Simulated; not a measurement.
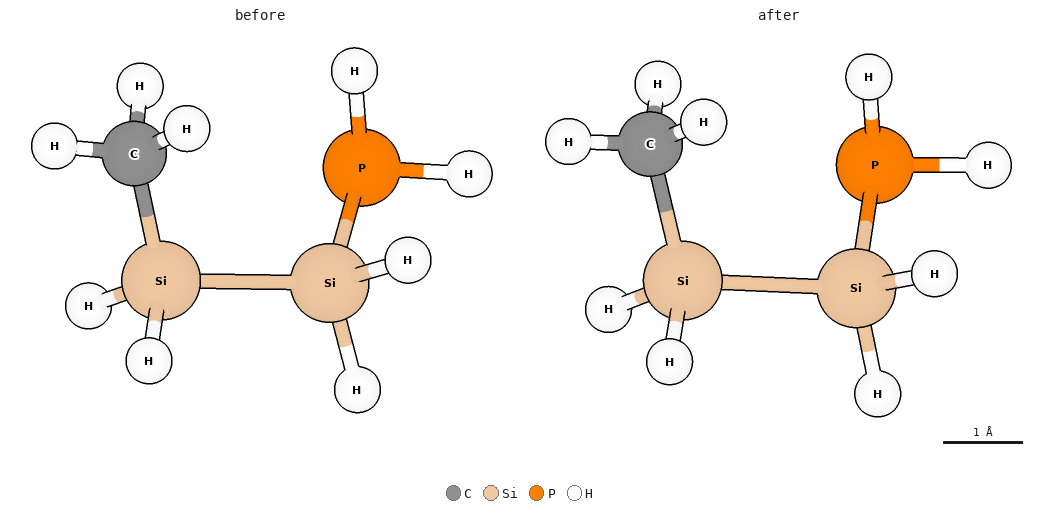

The structure of CH$_{9}$PSi$_{2}$ before (left) and after (right) a relaxation, at one scale.

Style: ball-and-stick. Shown at a tilt.

The run was meant to prepare an end point of a later path (torsion) calculation, from a guessed geometry; whether the relaxed structure still is that end point isn't judged here.

All numbers below come from RKS PBE-D4/6-31G*. Set-up: no spin polarisation; force threshold 0.015 eV/Å; at most 40 steps.

> Describe what moved and what it gained.

Over 8 geometry steps the energy falls by 0.421 eV. Largest force component: 2.4 eV/Å at the start, 0.014 eV/Å at the end. The atom that moves furthest after the best rigid fit is an H atom (0.20 Å). By element the largest moves are H 0.20 Å, C 0.13 Å, Si 0.12 Å, P 0.09 Å. Among the contacts that change: C–Si 1.786 → 1.899 Å, P–Si 2.204 → 2.288 Å, H–P 1.364 → 1.438 Å, Si–Si 2.286 → 2.350 Å. Among the angles between lasting bonds that change: Si–Si–P 114.9° → 108.7°, P–Si–H 106.6° → 112.5°, H–P–H 97.5° → 92.7°. Cost: 37 s on 1 thread of Arm Neoverse V2 (shared host), peak memory 0.13 GiB.
